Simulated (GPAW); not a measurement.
# Where the electrons go in KI

KI in the cubic space group Fm3̄m; a = 7.164 Å. Plotted is the PBE density from GPAW (a 450 eV cutoff and 5 × 5 × 5 k-points) minus the superposed densities of free spherical atoms, in a plane that holds the shortest I–K distance. The cell and the atoms were relaxed with PBE first. Green marks more electrons than in the free atoms, pink fewer; grey discs hide the 0.65 Å about each nucleus in or near the plane.

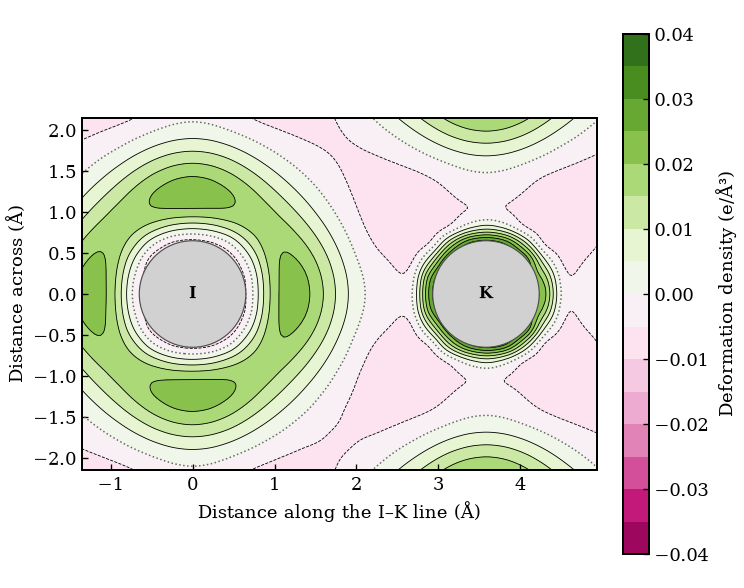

I and K are 3.58 Å apart. Halfway between them the deformation density is 0.008 e/Å³. Hardly any density gathers halfway, as is usual where the bonding is mostly ionic. Summed over the region nearest to each atom, the charges are I −0.25 e and K +0.25 e (positive: electrons lost). In the whole cell, more than half an ångström from the nuclei, the deformation density runs from −0.014 to 0.045 e/Å³.

Unless a measurement is named, the values are calculated.

Run time: 14 s on 1 thread of Intel Xeon at 2.80GHz (Skylake/Cascade Lake), shared host (GPAW, SCF and density, PBE, KI, 2 atoms, k-mesh 5×5×5, cutoff 450 eV).
